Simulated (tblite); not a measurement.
# C$_{7}$H$_{8}$ClFSi: geometry relaxation (part 1 of 2)

C$_{7}$H$_{8}$ClFSi, computed with GFN2-xTB geometry optimisation, gas phase (tblite 0.8.0).

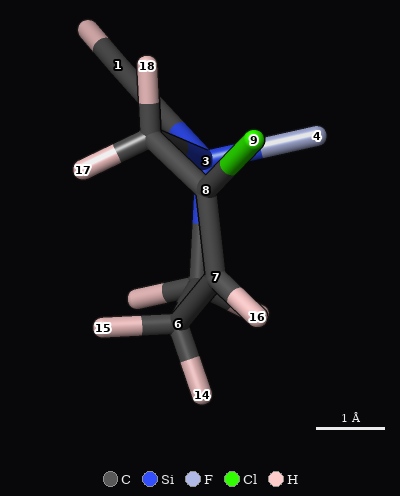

Figure 1. The structure as given in the input (stick view, seen at an oblique angle; atoms are numbered from 1 in the order of the input). Bond lengths as drawn: C–C 1.20 to 1.50 Å, C–Cl 1.75 Å, C–H 1.05 to 1.13 Å, C–Si 1.80 to 1.88 Å and F–Si 1.69 Å.

### Input file
```
{"job": {"kind": "relax", "xc": "GFN2-xTB", "basis": "xTB"}, "charge": 0, "multiplicity": 1}
C      3.736400     0.644000     0.122300
C      2.557100     0.538700     0.295800
Si     0.790100     0.382500     0.586400
F      0.363300     0.909600     2.138600
C      0.193000    -1.377200     0.466600
C     -1.104600    -1.387200    -0.282800
C     -1.991900    -0.237700    -0.076800
C     -1.652100     1.039600    -0.245000
Cl    -2.779900     2.355000     0.019900
C     -0.239700     1.288300    -0.692500
H      4.766400     0.761300    -0.033600
H      0.931500    -1.900800    -0.212900
H      0.166900    -1.889800     1.446900
H     -1.640800    -2.316000     0.018500
H     -0.946000    -1.471200    -1.392200
H     -3.024200    -0.442100     0.265900
H     -0.131700     0.755200    -1.661800
H     -0.002500     2.354200    -0.774900
```

The first line tells a small driver script what to run in tblite; the rest is the geometry in Å.

Machine: 1 CPU thread, shared host.

Command:
```bash
OMP_NUM_THREADS=1 python <driver script> task.json out
```

### Output
```
step      E/eV     max force
  0    -816.95580    2.474
  1    -817.19663    0.759
  2    -817.23322    1.560
  3    -817.25603    1.597
  4    -817.29907    0.579
  5    -817.32819    0.429
  6    -817.33943    0.404
  7    -817.34912    0.281
  8    -817.36164    0.264
  9    -817.37175    0.236
 10    -817.37932    0.202
 11    -817.38469    0.146
 12    -817.38853    0.157
 13    -817.39141    0.134
 14    -817.39408    0.128
 15    -817.39697    0.123
 16    -817.40060    0.142
 17    -817.40538    0.178
 18    -817.41099    0.195
 19    -817.41612    0.165
 20    -817.42038    0.170
 21    -817.42419    0.181
 22    -817.42815    0.179
 23    -817.43306    0.162
 24    -817.43827    0.178
 25    -817.44233    0.137
 26    -817.44459    0.095
 27    -817.44598    0.100
 28    -817.44723    0.084
 29    -817.44829    0.072
 30    -817.44907    0.075
 31    -817.44969    0.078
 32    -817.45036    0.055
 33    -817.45118    0.081
 34    -817.45206    0.069
 35    -817.45285    0.076
 36    -817.45359    0.069
 37    -817.45441    0.078
 38    -817.45549    0.096
 39    -817.45694    0.097
 40    -817.45865    0.127
 41    -817.46041    0.114
 42    -817.46237    0.101
 43    -817.46454    0.117
 44    -817.46697    0.113
 45    -817.46955    0.117
 46    -817.47221    0.131
 47    -817.47463    0.121
 48    -817.47672    0.095
 49    -817.47824    0.096
 50    -817.47954    0.097
 51    -817.48075    0.088
 52    -817.48286    0.085
 53    -817.48420    0.096
 54    -817.48587    0.087
 55    -817.48687    0.122
 56    -817.48792    0.085
 57    -817.48919    0.077
 58    -817.49078    0.093
 59    -817.49170    0.089
 60    -817.49252    0.078
 61    -817.49342    0.063
 62    -817.49446    0.078
 63    -817.49530    0.104
 64    -817.49581    0.039
 65    -817.49615    0.065
 66    -817.49648    0.054
 67    -817.49689    0.067
 68    -817.49733    0.069
 69    -817.49781    0.053
 70    -817.49834    0.045
 71    -817.49877    0.040
 72    -817.49908    0.049
 73    -817.49941    0.051
 74    -817.49987    0.056
 75    -817.50058    0.064
 76    -817.50142    0.076
 77    -817.50220    0.071
 78    -817.50283    0.070
 79    -817.50350    0.081
 80    -817.50430    0.081
 81    -817.50563    0.075
 82    -817.50667    0.124
 83    -817.50730    0.061
 84    -817.50772    0.043
 85    -817.50815    0.043
 86    -817.50854    0.076
 87    -817.50905    0.054
 88    -817.50951    0.051
 89    -817.50981    0.052
 90    -817.51016    0.041
 91    -817.51064    0.049
 92    -817.51108    0.044
 93    -817.51132    0.040
 94    -817.51153    0.040
 95    -817.51172    0.035
 96    -817.51195    0.040
 97    -817.51205    0.046
 98    -817.51221    0.035
 99    -817.51234    0.027
100    -817.51248    0.024
101    -817.51262    0.026
102    -817.51271    0.028
103    -817.51281    0.022
104    -817.51290    0.026
105    -817.51299    0.028
106    -817.51313    0.031
107    -817.51329    0.037
108    -817.51350    0.039
109    -817.51376    0.044
110    -817.51398    0.075
111    -817.51141    0.259
112    -817.51435    0.027
113    -817.51451    0.026
114    -817.51465    0.119
115    -817.51501    0.034
116    -817.51519    0.032
117    -817.51471    0.157
118    -817.51557    0.033
119    -817.51574    0.027
120    -817.51546    0.126
121    -817.51616    0.025
122    -817.51633    0.027
123    -817.51614    0.136
124    -817.51682    0.030
125    -817.51702    0.030
126    -817.51717    0.109
127    -817.51759    0.040
128    -817.51776    0.038
129    -817.51816    0.056
130    -817.51846    0.039
131    -817.51909    0.040
132    -817.51928    0.087
133    -817.51970    0.049
134    -817.51995    0.046
135    -817.52016    0.030
136    -817.52028    0.024
137    -817.52038    0.022
138    -817.52051    0.021
139    -817.52068    0.026
140    -817.52084    0.039
141    -817.52098    0.025
142    -817.52111    0.045
143    -817.52120    0.033
144    -817.52128    0.021
145    -817.52134    0.018
146    -817.52145    0.028
147    -817.52162    0.041
148    -817.52189    0.048
149    -817.52215    0.032
150    -817.52231    0.027
151    -817.52241    0.023
152    -817.52248    0.020
153    -817.52259    0.021
154    -817.52269    0.026
155    -817.52279    0.020
156    -817.52287    0.023
157    -817.52294    0.022
158    -817.52303    0.025
159    -817.52312    0.030
160    -817.52321    0.028
161    -817.52328    0.017
162    -817.52334    0.020
163    -817.52339    0.014
164    -817.52343    0.014
165    -817.52346    0.011
166    -817.52349    0.012
167    -817.52351    0.011
168    -817.52353    0.008
```

### Trajectory as extended XYZ (Å, eV, eV/Å), 12 of the 169 frames kept, from step=0 to step=168
```
18
Properties=species:S:1:pos:R:3:forces:R:3 step=0 energy=-816.95580
C     3.7364    0.6440    0.1223    0.4900   0.1080  -0.0630
C     2.5571    0.5387    0.2958    0.7420   0.1800  -0.0070
Si    0.7901    0.3825    0.5864   -0.9430   0.6310   1.9810
F     0.3633    0.9096    2.1386    0.4740  -0.2990  -1.3290
C     0.1930   -1.3772    0.4666    1.7280  -0.6910  -0.5130
C    -1.1046   -1.3872   -0.2828   -1.0800  -1.6530  -0.8560
C    -1.9919   -0.2377   -0.0768   -2.0760   0.9810   0.9200
C    -1.6521    1.0396   -0.2450    0.2940  -0.4190  -0.2100
Cl   -2.7799    2.3550    0.0199    0.5460  -0.4330  -0.1260
C    -0.2397    1.2883   -0.6925   -0.5480   0.4980  -0.3830
H     4.7664    0.7613   -0.0336    0.1600  -0.0320  -0.0370
H     0.9315   -1.9008   -0.2129   -0.5480   0.0900   1.0650
H     0.1669   -1.8898    1.4469   -0.1350   0.1900  -0.6920
H    -1.6408   -2.3160    0.0185    0.0730   0.4830  -0.3460
H    -0.9460   -1.4712   -1.3922    0.1720   0.0150   0.7440
H    -3.0242   -0.4421    0.2659    0.6380   0.0120  -0.2940
H    -0.1317    0.7552   -1.6618    0.1460   0.6700   0.3780
H    -0.0025    2.3542   -0.7749   -0.1320  -0.3300  -0.2320
18
Properties=species:S:1:pos:R:3:forces:R:3 step=15 energy=-817.39697
C     3.8171    0.6829    0.1270   -0.0020  -0.0120  -0.0070
C     2.6382    0.6099    0.3479   -0.0160  -0.0600  -0.0740
Si    0.8233    0.3936    0.5950    0.0000   0.0210   0.0430
F     0.4553    0.9628    2.0674    0.0490  -0.0060  -0.0200
C     0.1843   -1.3867    0.4368    0.0690  -0.0030   0.0320
C    -1.1685   -1.4399   -0.3009    0.0450  -0.0490  -0.0250
C    -2.0664   -0.2668   -0.0410   -0.0420  -0.0490  -0.0520
C    -1.6563    0.9731   -0.2729   -0.0010  -0.0110   0.0830
Cl   -2.6993    2.3256    0.0004   -0.0990   0.0490   0.0110
C    -0.2609    1.2964   -0.6785    0.0030   0.0390  -0.0330
H     4.8500    0.7532   -0.0571    0.0250   0.0360   0.0270
H     0.8994   -1.9938   -0.1148    0.0330  -0.0800  -0.0040
H     0.0905   -1.8519    1.4166   -0.0730   0.0580   0.0630
H    -1.6852   -2.3618   -0.0387   -0.0440  -0.0290   0.0340
H    -0.9732   -1.4784   -1.3762    0.0550   0.0110  -0.0550
H    -3.0749   -0.4643    0.2779   -0.0840  -0.0120   0.0190
H    -0.0587    0.8818   -1.6659   -0.0160   0.0320  -0.0820
H    -0.1235    2.3705   -0.7347    0.0970   0.0640   0.0390
18
Properties=species:S:1:pos:R:3:forces:R:3 step=31 energy=-817.44969
C     3.8651    0.6843    0.0920   -0.0230  -0.0070  -0.0120
C     2.6775    0.5226    0.1833   -0.0040   0.0220  -0.0060
Si    0.8648    0.3524    0.4955    0.0270  -0.0350   0.0640
F     0.6421    0.9681    1.9821    0.0140  -0.0060   0.0100
C     0.1424   -1.4054    0.4927    0.0050   0.0050   0.0140
C    -1.1575   -1.4650   -0.3315    0.0160   0.0030  -0.0050
C    -2.0682   -0.2957   -0.0899   -0.0110  -0.0130  -0.0080
C    -1.6685    0.9581   -0.2603   -0.0150  -0.0060  -0.0310
Cl   -2.7704    2.2681    0.0169   -0.0320   0.0450   0.0120
C    -0.2817    1.3407   -0.6581    0.0260  -0.0320   0.0270
H     4.9048    0.8228    0.0021   -0.0220  -0.0220  -0.0300
H     0.8445   -2.1414    0.1012   -0.0170   0.0150  -0.0080
H    -0.0746   -1.7050    1.5188   -0.0140   0.0380   0.0070
H    -1.6943   -2.3864   -0.1012    0.0320  -0.0100  -0.0130
H    -0.8988   -1.4910   -1.3947    0.0310   0.0050   0.0010
H    -3.0837   -0.5055    0.2065   -0.0170  -0.0070  -0.0110
H    -0.1143    1.0696   -1.7018    0.0130   0.0260   0.0100
H    -0.1382    2.4151   -0.5653   -0.0070  -0.0200  -0.0220
18
Properties=species:S:1:pos:R:3:forces:R:3 step=46 energy=-817.47221
C     3.8303    0.6433   -0.0386   -0.0060  -0.0160  -0.0010
C     2.6461    0.5342    0.1354    0.0590  -0.0600   0.0120
Si    0.8627    0.3641    0.5777   -0.0230   0.0640  -0.0150
F     0.7669    0.9532    2.0868   -0.0540   0.0320  -0.0030
C     0.0984   -1.3714    0.5855    0.0070  -0.0260  -0.0180
C    -1.1069   -1.4516   -0.3721    0.0190   0.0080   0.0090
C    -2.0772   -0.3202   -0.1696    0.0410  -0.0670  -0.0130
C    -1.6883    0.9454   -0.2743   -0.0370  -0.0310   0.0940
Cl   -2.8226    2.2342   -0.0071    0.0130  -0.0050  -0.0240
C    -0.2828    1.3542   -0.5773   -0.1150  -0.0330   0.0030
H     4.8661    0.7399   -0.1971   -0.0100   0.0110  -0.0430
H     0.8240   -2.1358    0.3084   -0.0390  -0.0260   0.0070
H    -0.2317   -1.6011    1.6000   -0.0330  -0.0360  -0.0320
H    -1.6231   -2.4050   -0.2328    0.0450   0.0740  -0.0040
H    -0.7394   -1.4204   -1.4045    0.0080  -0.0210   0.0610
H    -3.1035   -0.5778    0.0542    0.0910   0.0900  -0.0290
H    -0.0671    1.0910   -1.6159    0.0520   0.0810   0.0200
H    -0.1607    2.4303   -0.4705   -0.0210  -0.0400  -0.0250
18
Properties=species:S:1:pos:R:3:forces:R:3 step=61 energy=-817.49342
C     3.7645    0.5556   -0.2092   -0.0210   0.0040   0.0040
C     2.6163    0.4515    0.1319    0.0140   0.0380  -0.0130
Si    0.8513    0.3772    0.6737   -0.0350   0.0380  -0.0100
F     0.7893    1.0053    2.1669    0.0080   0.0070   0.0160
C     0.0549   -1.3433    0.6956    0.0370  -0.0470   0.0070
C    -1.0156   -1.4395   -0.4039   -0.0250   0.0120   0.0020
C    -2.0408   -0.3519   -0.2673   -0.0180   0.0310   0.0270
C    -1.6919    0.9283   -0.2841    0.0290   0.0260   0.0340
Cl   -2.8822    2.1753   -0.0606    0.0020  -0.0400  -0.0290
C    -0.2856    1.3939   -0.4726    0.0160  -0.0190  -0.0360
H     4.7707    0.6474   -0.5047   -0.0160  -0.0310   0.0020
H     0.7811   -2.1425    0.5463   -0.0010   0.0180   0.0330
H    -0.4159   -1.5153    1.6660    0.0170  -0.0180  -0.0460
H    -1.5029   -2.4144   -0.3583   -0.0110   0.0220  -0.0050
H    -0.5270   -1.3518   -1.3790    0.0040  -0.0450  -0.0030
H    -3.0718   -0.6399   -0.1350   -0.0010   0.0050  -0.0070
H     0.0038    1.2029   -1.5091    0.0110   0.0520  -0.0040
H    -0.2068    2.4674   -0.3085   -0.0100  -0.0550   0.0280
18
Properties=species:S:1:pos:R:3:forces:R:3 step=76 energy=-817.50142
C     3.7203    0.5087   -0.2861    0.0260  -0.0110   0.0040
C     2.5863    0.4654    0.1096   -0.0200  -0.0350   0.0280
Si    0.8384    0.3913    0.7072    0.0310  -0.0230   0.0070
F     0.7979    1.0124    2.2044    0.0200  -0.0030  -0.0010
C     0.0533   -1.3377    0.7335   -0.0260   0.0070   0.0200
C    -0.9820   -1.4489   -0.3980    0.0530   0.0050  -0.0110
C    -2.0124   -0.3612   -0.3079    0.0110   0.0110   0.0110
C    -1.6829    0.9244   -0.3059   -0.0310   0.0030  -0.0220
Cl   -2.9199    2.1393   -0.1559    0.0090  -0.0230  -0.0140
C    -0.2848    1.4343   -0.4218   -0.0360   0.0140   0.0020
H     4.7165    0.5475   -0.6238   -0.0150   0.0070  -0.0020
H     0.7904   -2.1334    0.6229   -0.0180   0.0280   0.0100
H    -0.4574   -1.5040    1.6851    0.0700   0.0210  -0.0220
H    -1.4712   -2.4229   -0.3626   -0.0220   0.0090   0.0420
H    -0.4581   -1.3816   -1.3549    0.0020   0.0200  -0.0540
H    -3.0450   -0.6612   -0.2228   -0.0160   0.0240  -0.0190
H     0.0459    1.3389   -1.4587   -0.0160  -0.0060   0.0010
H    -0.2439    2.4950   -0.1759   -0.0190  -0.0470   0.0210
```

Time and hardware: the GFN2-xTB geometry optimisation behind this (18 atoms in its input) took 3 s of wall time on one thread of Arm Neoverse N1, with a peak memory of 0.18 GiB. The machine was shared, so the time is rough.
